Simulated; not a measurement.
# Ag wire along [111], 19 atoms a period: bands by functional and under strain

Wanted: the relaxed geometry and the bands of the Ag wire along [111], 19 atoms a period.

Main program and level: unnamed code; DFT PBE, plane waves, PAW; relaxation of a wire's period, in the first sound run; inputs show where later runs differ.

### 1. Starting point

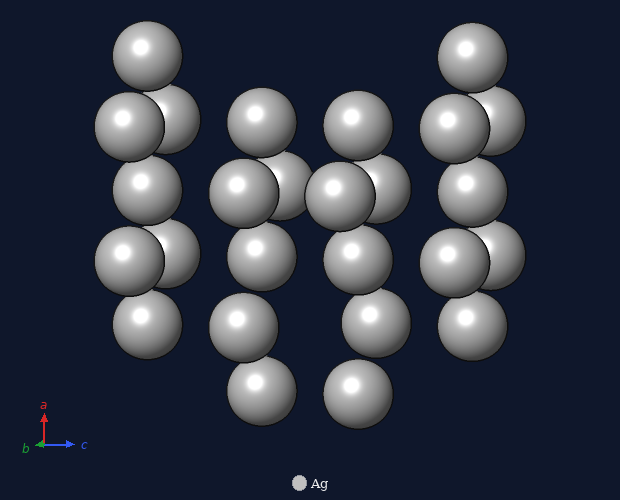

Start, viewed from the side, with the c axis across the page; silver light grey. Some periodic images of atoms are drawn too.

The cell holds 19 atoms: 19 Ag. Its edges and angles: a = 14.136 Å, b = 13.577 Å, c = 7.188 Å, α = 90.0°, β = 90.0°, γ = 90.0°. Vacuum lies along a and b. The structure's axis is c.

### 2. Relaxing the period

Band widths follow the bond lengths, so the wire is relaxed first. The atoms and the third cell vector are free; the box across stays fixed as vacuum. A Fermi-Dirac smearing is set since the result may be a metal. The pressure printed is a third of the stress's trace over the whole box, vacuum included; only the stress along the axis is relaxed.

input.yaml

```yaml
crystal:
  lattice:
    - [14.136, 0.0, 0.0]
    - [0.0, 13.577, 0.0]
    - [0.0, 0.0, 7.1880108514]
  atoms:
    - { symbol: Ag, position: [0.344315688, 0.499997114, 0.0] }
    - { symbol: Ag, position: [0.44811072, 0.687177316, 0.0] }
    - { symbol: Ag, position: [0.240520656, 0.437603713, 0.333333333] }
    - { symbol: Ag, position: [0.344315688, 0.624783915, 0.333333333] }
    - { symbol: Ag, position: [0.44811072, 0.437603713, 0.333333333] }
    - { symbol: Ag, position: [0.551905752, 0.25042351, 0.333333333] }
    - { symbol: Ag, position: [0.551905752, 0.624783915, 0.333333333] }
    - { symbol: Ag, position: [0.655700784, 0.437603713, 0.333333333] }
    - { symbol: Ag, position: [0.240520656, 0.562390514, 0.666666667] }
    - { symbol: Ag, position: [0.344315688, 0.375210312, 0.666666667] }
    - { symbol: Ag, position: [0.44811072, 0.562390514, 0.666666667] }
    - { symbol: Ag, position: [0.551905752, 0.749570717, 0.666666667] }
    - { symbol: Ag, position: [0.551905752, 0.375210312, 0.666666667] }
    - { symbol: Ag, position: [0.655700784, 0.562390514, 0.666666667] }
    - { symbol: Ag, position: [0.44811072, 0.312816911, 0.0] }
    - { symbol: Ag, position: [0.551905752, 0.499997114, 0.0] }
    - { symbol: Ag, position: [0.655700784, 0.312816911, 0.0] }
    - { symbol: Ag, position: [0.655700784, 0.687177316, 0.0] }
    - { symbol: Ag, position: [0.759495816, 0.499997114, 0.0] }
kpoints:
  mp_grid: { grid: [1, 1, 12] }
scf:
  occupations: { method: fermi_dirac, width: 0.05 }
hamiltonian:
  xc: pbe
relax:
  cell: { fix: [a, b, alpha, beta, gamma] }
  max_steps: 60
```

The run is started by

```bash
$ dft run input.yaml --threads 8 --pin off --max-ram 16384MiB --backend cpu --events-out ev --progress --plain --runs-dir out
```

Numbers of over 12 decimals in the logs are rounded to 6 here.

What it wrote:

```text
Engine: dft, aarch64-unknown-linux-gnu
Pseudopotentials: kind: paw
Pseudopotential: Ag, paw, valence charge 19, recommended cutoff 420 eV (normal), Ag.paw
Functional definition: PBE
  parameter kappa = 0.804
  parameter beta = 0.066725
  exchange = pbe_x(kappa = kappa, mu = beta*pi^2/3)
  correlation = pbe_c(beta = beta)
Crystal: 19 atoms, lattice volume = 1379.555 Å³
Basis set: ecut = 420 eV, 26963 PW (Γ), exchange–correlation on 192×192×100 points (8 copies of the dense FFT grid, shifted against one another)
Bands: 217, of which v1, the nominal top of the filled ones, is band 181 counted from 1 (180 counted from 0)
Symmetry: 2 space group operations
Space group: P2 (ITA 3), of the structure as read, at distance tolerance 1.1e-4 Å
k-points: 7 of 12
Non-local potential: Ag, projectors of the file, l = 0: 3, l = 1: 2, l = 2: 2, l = 3: 1
PAW form: soft (Blöchl's): semilocal exchange-correlation on the pseudo side does not see the compensation charge
PAW one-centre angular grid: Ag, 590 points (default); XC on 64 Gauss nodes
Initial density: superposition of atomic densities (neutral atoms: chi_scale 0, normalization atom), corrected by the library's trained network
Initial wavefunctions: pseudopotential atomic-orbital guess
Functional: x = pbe(κ = 0.804, μ = 0.219515), c = pbe(β = 0.066725)
SCF iter   1: F=—  HF=-144209.491451 eV  |F-HF|=—  |Δ(HF+E_count)|=         —  Δρ=1.24e-3  dr2=6.87e-2  ethr=1.77e-3  ⟨swp⟩=6.9  Hψ=6092  notcnv=0  defer=95
preconditioner: auto → LDOS  [metal: Δε(μ)=0.095 eV  Ē_g=7.469 eV  σ=0.050 eV  W_gap=0.44  n_scr=240 (ndim 8)  ℏωp=14.5 eV  f_vac=0.654  D(μ)=5.01/eV (n_scr^D=8)  β→1.0]
SCF iter   2: F=—  HF=-144209.513637 eV  |F-HF|=—  |Δ(HF+E_count)|=   2.22e-2  Δρ=1.11e-3  dr2=5.41e-2  ethr=1.90e-5  ⟨swp⟩=2.1  Hψ=3090  notcnv=0  defer=170
SCF iter   3: F=—  HF=-144209.503066 eV  |F-HF|=—  |Δ(HF+E_count)|=   1.06e-2  Δρ=3.72e-4  dr2=3.13e-3  ethr=1.50e-5  ⟨swp⟩=2.3  Hψ=2328  notcnv=0  defer=170
SCF iter   4: F=—  HF=-144209.502650 eV  |F-HF|=—  |Δ(HF+E_count)|=   4.16e-4  Δρ=1.19e-4  dr2=2.15e-4  ethr=8.67e-7  ⟨swp⟩=2.0  Hψ=2581  notcnv=0  defer=170
SCF iter   5: F=—  HF=-144209.502604 eV  |F-HF|=—  |Δ(HF+E_count)|=   4.67e-5  Δρ=4.27e-5  dr2=2.71e-5  ethr=5.97e-8  ⟨swp⟩=2.0  Hψ=2581  notcnv=0  defer=170
SCF iter   6: F=—  HF=-144209.502378 eV  |F-HF|=—  |Δ(HF+E_count)|=   2.25e-4  Δρ=1.03e-5  dr2=2.18e-6  ethr=7.51e-9  ⟨swp⟩=2.0  Hψ=2613  notcnv=0  defer=170
SCF iter   7: F=—  HF=-144209.502379 eV  |F-HF|=—  |Δ(HF+E_count)|=   7.62e-7  Δρ=5.14e-6  dr2=4.63e-7  ethr=6.04e-10  ⟨swp⟩=2.0  Hψ=2430  notcnv=0  defer=170
SCF iter   8: F=-144209.502379 eV  HF=-144209.502379 eV  |F-HF|=9.63e-9  |Δ(HF+E_count)|=   7.96e-8  Δρ=1.12e-6  dr2=2.03e-8  ethr=2.77e-11  ⟨swp⟩=4.7  Hψ=4988  notcnv=0
SCF 1 converged in 8 iterations: F = -144209.502379 eV  dr2 = 2.03e-8
  greatest PAW one-centre occupation: 1.000 electrons in one spin orbital (limit 2), on the Ag atom at site 0 (counted from 0), in its partial waves of l = 0
relax step   1: F+E_penalty+E_count = -144209.50237915 eV  Δ(F+E_penalty+E_count) = +0.000e0 eV  max|allowed force component| = 6.561e-1 eV/Å  Δτ_max = 0.0000 Å  P = -1.124 GPa  Ω = 1379.555 Å³  fix = [a, b, alpha, beta, gamma]  reactions: a -1.018, b -0.843 GPa; alpha -0.014 GPa/rad  (8 SCF iters, dr2 threshold 1.00e-7 eV, accepted)
Crystal: 19 atoms, lattice volume = 1338.056 Å³
Basis set: ecut = 420 eV, 26193 PW (Γ), exchange–correlation on 192×192×100 points (8 copies of the dense FFT grid, shifted against one another)
Initial density: handed on by an earlier stage of this run
Initial wavefunctions: those handed on with the density
iter 1 solved again at ethr=5.12e-5 eV; its pass at ethr=3.10e-3 eV (dr2=1.85e-1 eV) is discarded
SCF iter   1: F=—  HF=-144210.062087 eV  |F-HF|=—  |Δ(HF+E_count)|=         —  Δρ=3.62e-3  dr2=1.89e-1  ethr=5.12e-5  ⟨swp⟩=5.0  Hψ=7353  notcnv=0  defer=1
preconditioner: auto → LDOS  [metal: Δε(μ)=0.109 eV  Ē_g=7.697 eV  σ=0.050 eV  W_gap=0.49  n_scr=232 (ndim 8)  ℏωp=14.7 eV  f_vac=0.665  D(μ)=4.21/eV (n_scr^D=8)  β→1.0]
SCF iter   2: F=—  HF=-144210.111942 eV  |F-HF|=—  |Δ(HF+E_count)|=   4.99e-2  Δρ=5.31e-3  dr2=3.45e-1  ethr=5.12e-5  ⟨swp⟩=3.4  Hψ=3012  notcnv=0
SCF iter   3: F=—  HF=-144210.014568 eV  |F-HF|=—  |Δ(HF+E_count)|=   9.74e-2  Δρ=9.42e-4  dr2=1.00e-2  ethr=5.12e-5  ⟨swp⟩=2.0  Hψ=2774  notcnv=0  defer=178
SCF iter   4: F=—  HF=-144210.012496 eV  |F-HF|=—  |Δ(HF+E_count)|=   2.07e-3  Δρ=1.85e-4  dr2=5.15e-4  ethr=2.77e-6  ⟨swp⟩=2.0  Hψ=2549  notcnv=0  defer=178
SCF iter   5: F=—  HF=-144210.011932 eV  |F-HF|=—  |Δ(HF+E_count)|=   5.63e-4  Δρ=4.82e-5  dr2=2.82e-5  ethr=1.43e-7  ⟨swp⟩=2.0  Hψ=2290  notcnv=0  defer=178
SCF iter   6: F=—  HF=-144210.011938 eV  |F-HF|=—  |Δ(HF+E_count)|=   5.54e-6  Δρ=2.00e-5  dr2=4.82e-6  ethr=7.80e-9  ⟨swp⟩=2.1  Hψ=2621  notcnv=0  defer=178
SCF iter   7: F=-144210.011938 eV  HF=-144210.011938 eV  |F-HF|=4.69e-8  |Δ(HF+E_count)|=   3.23e-7  Δρ=5.69e-6  dr2=4.24e-7  ethr=5.26e-10  ⟨swp⟩=4.6  Hψ=4811  notcnv=0
SCF 2 converged in 7 iterations: F = -144210.011938 eV  dr2 = 4.24e-7
relax step   2: F+E_penalty+E_count = -144210.01193813 eV  Δ(F+E_penalty+E_count) = -5.096e-1 eV  max|allowed force component| = 1.981e-1 eV/Å  Δτ_max = 0.1943 Å  P = +0.276 GPa  Ω = 1338.056 Å³  energy of the carried Pulay correction = +4.497e-3 eV  fix = [a, b, alpha, beta, gamma]  reactions: a +0.341, b +0.348 GPa; alpha +0.039 GPa/rad  (7 SCF iters, dr2 threshold 1.90e-6 eV, accepted)
Crystal: 19 atoms, lattice volume = 1336.373 Å³
Basis set: ecut = 420 eV, 26145 PW (Γ), exchange–correlation on 192×192×100 points (8 copies of the dense FFT grid, shifted against one another)
iter 1 solved again at ethr=3.95e-6 eV; its pass at ethr=3.10e-3 eV (dr2=1.43e-2 eV) is discarded
SCF iter   1: F=—  HF=-144210.061106 eV  |F-HF|=—  |Δ(HF+E_count)|=         —  Δρ=1.12e-3  dr2=1.48e-2  ethr=3.95e-6  ⟨swp⟩=3.0  Hψ=6411  notcnv=0
preconditioner: auto → LDOS  [metal: Δε(μ)=0.108 eV  Ē_g=7.723 eV  σ=0.050 eV  W_gap=0.49  n_scr=232 (ndim 8)  ℏωp=14.7 eV  f_vac=0.660  D(μ)=4.68/eV (n_scr^D=8)  β→1.0]
SCF iter   2: F=—  HF=-144210.063627 eV  |F-HF|=—  |Δ(HF+E_count)|=   2.52e-3  Δρ=1.13e-3  dr2=2.61e-2  ethr=3.95e-6  ⟨swp⟩=2.6  Hψ=3227  notcnv=0
SCF iter   3: F=—  HF=-144210.057514 eV  |F-HF|=—  |Δ(HF+E_count)|=   6.11e-3  Δρ=1.95e-4  dr2=4.01e-4  ethr=3.95e-6  ⟨swp⟩=2.1  Hψ=2625  notcnv=0
SCF iter   4: F=—  HF=-144210.057110 eV  |F-HF|=—  |Δ(HF+E_count)|=   4.04e-4  Δρ=1.03e-4  dr2=1.27e-4  ethr=1.11e-7  ⟨swp⟩=2.0  Hψ=2762  notcnv=0
SCF iter   5: F=—  HF=-144210.057079 eV  |F-HF|=—  |Δ(HF+E_count)|=   3.08e-5  Δρ=1.26e-5  dr2=2.03e-6  ethr=3.53e-8  ⟨swp⟩=2.0  Hψ=2641  notcnv=0
SCF iter   6: F=-144210.057080 eV  HF=-144210.057080 eV  |F-HF|=1.49e-8  |Δ(HF+E_count)|=   1.22e-6  Δρ=5.06e-6  dr2=3.64e-7  ethr=5.26e-10  ⟨swp⟩=4.0  Hψ=4812  notcnv=0
SCF 3 converged in 6 iterations: F = -144210.057080 eV  dr2 = 3.64e-7
relax step   3: F+E_penalty+E_count = -144210.05707998 eV  Δ(F+E_penalty+E_count) = -4.514e-2 eV  max|allowed force component| = 5.412e-2 eV/Å  Δτ_max = 0.0528 Å  P = -0.069 GPa  Ω = 1336.373 Å³  energy of the carried Pulay correction = +4.682e-3 eV  fix = [a, b, alpha, beta, gamma]  reactions: a -0.070, b -0.058 GPa; alpha +0.022 GPa/rad  (6 SCF iters, dr2 threshold 1.90e-6 eV, accepted)
[...]
relax step   4: F+E_penalty+E_count = -144210.05955250 eV  Δ(F+E_penalty+E_count) = -2.473e-3 eV  max|allowed force component| = 1.197e-2 eV/Å  Δτ_max = 0.0130 Å  P = -0.030 GPa  Ω = 1334.117 Å³  energy of the carried Pulay correction = +4.932e-3 eV  fix = [a, b, alpha, beta, gamma]  reactions: a -0.039, b -0.031 GPa; alpha +0.014 GPa/rad  (5 SCF iters, dr2 threshold 1.83e-7 eV, accepted)
[...]
relax step   5: F+E_penalty+E_count = -144210.06024020 eV  Δ(F+E_penalty+E_count) = -6.877e-4 eV  max|allowed force component| = 7.811e-3 eV/Å  Δτ_max = 0.0152 Å  P = -0.019 GPa  Ω = 1332.747 Å³  energy of the carried Pulay correction = +5.083e-3 eV  fix = [a, b, alpha, beta, gamma]  reactions: a -0.032, b -0.028 GPa; alpha +0.005 GPa/rad  (7 SCF iters, dr2 threshold 8.95e-9 eV, accepted)
Basis set: ecut = 420 eV, 26061 PW (Γ), exchange–correlation on 192×192×96 points (8 copies of the dense FFT grid, shifted against one another)
Initial wavefunctions: pseudopotential atomic-orbital guess (no wavefunctions were taken with the density)
iter 1 solved again at ethr=6.02e-7 eV; its pass at ethr=3.10e-3 eV (dr2=2.17e-3 eV) is discarded
SCF iter   1: F=—  HF=-144210.053992 eV  |F-HF|=—  |Δ(HF+E_count)|=         —  Δρ=6.29e-5  dr2=8.57e-6  ethr=6.02e-7  ⟨swp⟩=4.6  Hψ=10354  notcnv=0
preconditioner: auto → LDOS  [insulator: Δε(μ)=0.118 eV  Ē_g=7.721 eV  σ=0.050 eV  W_gap=0.53  n_scr=232 (ndim 8)  ℏωp=14.7 eV  f_vac=0.660  D(μ)=4.76/eV (n_scr^D=8)  ε∞_Penn≈4.6  β→1.0]
SCF iter   2: F=—  HF=-144210.054576 eV  |F-HF|=—  |Δ(HF+E_count)|=   5.84e-4  Δρ=3.04e-5  dr2=8.75e-6  ethr=2.37e-9  ⟨swp⟩=3.0  Hψ=2913  notcnv=0
SCF iter   3: F=—  HF=-144210.054574 eV  |F-HF|=—  |Δ(HF+E_count)|=   2.16e-6  Δρ=1.48e-5  dr2=2.36e-6  ethr=2.37e-9  ⟨swp⟩=2.1  Hψ=2781  notcnv=0
SCF iter   4: F=—  HF=-144210.054573 eV  |F-HF|=—  |Δ(HF+E_count)|=   5.71e-7  Δρ=4.07e-6  dr2=1.77e-7  ethr=6.53e-10  ⟨swp⟩=2.0  Hψ=2151  notcnv=0
SCF iter   5: F=—  HF=-144210.054573 eV  |F-HF|=—  |Δ(HF+E_count)|=   4.54e-8  Δρ=1.10e-6  dr2=1.39e-8  ethr=4.89e-11  ⟨swp⟩=2.0  Hψ=2246  notcnv=0
SCF iter   6: F=—  HF=-144210.054573 eV  |F-HF|=—  |Δ(HF+E_count)|=   2.68e-9  Δρ=1.79e-7  dr2=4.14e-10  ethr=3.86e-12  ⟨swp⟩=2.0  Hψ=2766  notcnv=0
SCF iter   7: F=-144210.054573 eV  HF=-144210.054573 eV  |F-HF|=5.82e-11  |Δ(HF+E_count)|=  5.82e-11  Δρ=4.07e-8  dr2=1.91e-11  ethr=1.00e-12  ⟨swp⟩=4.0  Hψ=4795  notcnv=0
SCF 6 converged in 7 iterations: F = -144210.054573 eV  dr2 = 1.91e-11
relax step   6: F+E_penalty+E_count = -144210.05457337 eV  Δ(F+E_penalty+E_count) = +5.667e-3 eV  max|allowed force component| = 7.799e-3 eV/Å  Δτ_max = 0.0000 Å  P = -0.017 GPa  Ω = 1332.747 Å³  fix = [a, b, alpha, beta, gamma]  reactions: a -0.031, b -0.027 GPa; alpha +0.005 GPa/rad  stress off target by 6.56e-3 GPa on what of the cell is left free  SCF on the basis re-selected at this cell (its energy is not comparable with the rows above)  (7 SCF iters)
basis re-selected at this cell: Δ(F+E_penalty+E_count) = +5.667e-3 eV, ΔP = +0.002 GPa vs the last step (what re-selecting the basis moved, of the pressure what is left beyond the Pulay correction that the steps carried, after the strain that the cell walked since its last selection, with what the two solves' SCF thresholds leave and, on support functions, any second-order correction that the steps lacked; it is no measure of the basis error at this ecutwfc). The dense FFT grid was sized anew with the basis: this SCF ran on 96×96×48 points, the steps before it on 96×96×50, so part of this shift can come from that change (see relax.cell in the input reference). [rest of the remark cut]
SCF converged after 7 iterations
Free energy (F): -144210.054573 eV
Harris-Foulkes:  -144210.054573 eV  (|F-HF|=5.82e-11)
Internal energy: -144210.012109 eV  (E = F + TS)
E sigma→0 (E₀):  -144210.033341 eV
Entropy (-TS):   -0.042465 eV (-2.235 meV/atom)
Fermi energy:    1.080395 eV
--- Per-component energies (eV) ---
  E_band       = -10189.391736
  E_kinetic    = 10021.687235
  E_local      = -234072.369386  (includes V_loc(G=0)·N_el)
  E_nonlocal   = 1533.387425
  E_hartree    = 112307.615152
  E_xc         = -3494.824321
  E_vxc        = -4437.352181  (∫ρ·V_xc dr)
  E_paw        = -74155.773841  (= ΣΔE_a)
  E_vpaw       = -7849.980110  (= ΣTr[D̂ρ^β])
  E_aug_tail   = 0.005940  (compensation charges beyond the density's cutoff)
  E_ewald      = 43650.259687
  E_smearing   = -0.042465  (= −TS)
  E_closure    = 0.000000  (closes the sum)
  Σ components = -144210.054573   (vs F -144210.054573, Δ=0.00e0)
--- Forces (eV/Å), atoms counted from 1 ---
  atom   1  Ag    -0.00339294    -0.00000000     0.00000000
  atom   2  Ag    -0.00095461     0.00085817    -0.00098121
  atom   3  Ag     0.00111951    -0.00077915    -0.00051220
  atom   4  Ag    -0.00047764     0.00141762     0.00080410
  atom   5  Ag    -0.00139079    -0.00198958    -0.00062793
  atom   6  Ag    -0.00219325    -0.00178476     0.00444559
  atom   7  Ag     0.00207663     0.00260757     0.00126996
  atom   8  Ag     0.00124179    -0.00264843    -0.00205967
  atom   9  Ag     0.00111951     0.00077915     0.00051220
  atom  10  Ag    -0.00047764    -0.00141762    -0.00080410
  atom  11  Ag    -0.00139079     0.00198958     0.00062793
  atom  12  Ag    -0.00219325     0.00178476    -0.00444559
  atom  13  Ag     0.00207663    -0.00260757    -0.00126996
  atom  14  Ag     0.00124179     0.00264843     0.00205967
  atom  15  Ag    -0.00095461    -0.00085817     0.00098121
  atom  16  Ag     0.00779935    -0.00000000     0.00000000
  atom  17  Ag    -0.00025383    -0.00027962     0.00192816
  atom  18  Ag    -0.00025383     0.00027962    -0.00192816
  atom  19  Ag    -0.00274116     0.00000000     0.00000000
  max |Σ_I F_I| component: 8.70e-7 eV/Å
--- Stress (GPa, compression-positive) ---
       -0.030596      -0.000000       0.000000
       -0.000000      -0.026870      -0.004629
        0.000000      -0.004629       0.006558
  P = ⅓ Tr σ = -0.0170 GPa (-0.170 kbar)
--- Relaxed structure (5 steps of the walk, 5 accepted, 1 SCFs on fresh bases) ---
  F+E_penalty+E_count = -144210.05457337 eV   max|allowed force component| = 7.799e-3 eV/Å   (the final SCF, on the basis selected at the relaxed cell)
  cell:  # Å, volume = 1332.7473 Å³
    - [14.136, 0, 0]
    - [0, 13.577, 0]
    - [0, 0, 6.944124]
  atoms:
    - { symbol: Ag, position: [0.344014, 0.500000, 0] }
    - { symbol: Ag, position: [0.446600, 0.685823, -0.00144889] }
    - { symbol: Ag, position: [0.250801, 0.441919, 0.333013] }
    - { symbol: Ag, position: [0.349831, 0.624573, 0.327264] }
    - { symbol: Ag, position: [0.448048, 0.433012, 0.336348] }
    - { symbol: Ag, position: [0.551100, 0.256415, 0.338111] }
    - { symbol: Ag, position: [0.553913, 0.627605, 0.329428] }
    - { symbol: Ag, position: [0.654950, 0.438225, 0.340671] }
    - { symbol: Ag, position: [0.250801, 0.558081, 0.666987] }
    - { symbol: Ag, position: [0.349831, 0.375427, 0.672736] }
    - { symbol: Ag, position: [0.448048, 0.566988, 0.663652] }
    - { symbol: Ag, position: [0.551100, 0.743585, 0.661889] }
    - { symbol: Ag, position: [0.553913, 0.372395, 0.670572] }
    - { symbol: Ag, position: [0.654950, 0.561775, 0.659329] }
    - { symbol: Ag, position: [0.446600, 0.314177, 0.00144889] }
    - { symbol: Ag, position: [0.549853, 0.500000, 0] }
    - { symbol: Ag, position: [0.649170, 0.315089, 0.00774213] }
    - { symbol: Ag, position: [0.649170, 0.684911, -0.00774213] }
    - { symbol: Ag, position: [0.745564, 0.500000, 0] }
```

It took 2.9 min on 8 threads of Arm Neoverse V1, shared host; peak memory 7.4 GiB; 23 min of CPU time.

[end of part 1 of 4]

[Logs are printed without paths, hosts, clocks, repeated set-up lines and the standing remarks that a program may print on its own settings, such as how far it seeks lower states.]

[Hosts, paths, dates, database ids (printed as entryN), source tags and the programs' standing remarks are cut or masked in the printed files.]
